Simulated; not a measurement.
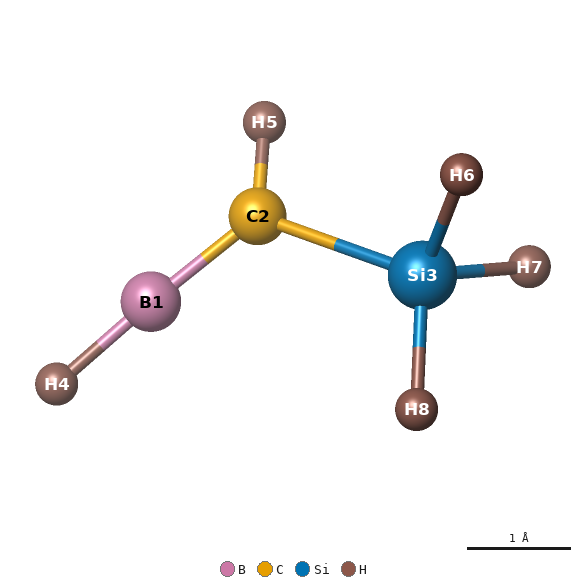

The picture comes from a calculation with the program.

The view is orthographic, and the bar gives the scale. Geometry: atoms displaced at random (about 0.07 Å) from a stationary point of GFN2-xTB.

Write Cartesian coordinates in Å in the frame of the picture: x to the right, y up, z towards the viewer, origin at the mean of the atomic positions.

```xyz
8
CH5BSi
B   -1.65  -0.32  -0.59
C   -0.61   0.51  -0.43
Si   1.00  -0.06   0.52
H   -2.56  -1.12  -0.67
H   -0.54   1.42  -0.87
H    1.38   0.92   1.51
H    2.04   0.02  -0.40
H    0.94  -1.37   0.93
```

The CCSD(T)/def2-TZVPP run behind this (8 atoms in its input) needed 54 s on 4 threads (processor not recorded). The program was a development build.
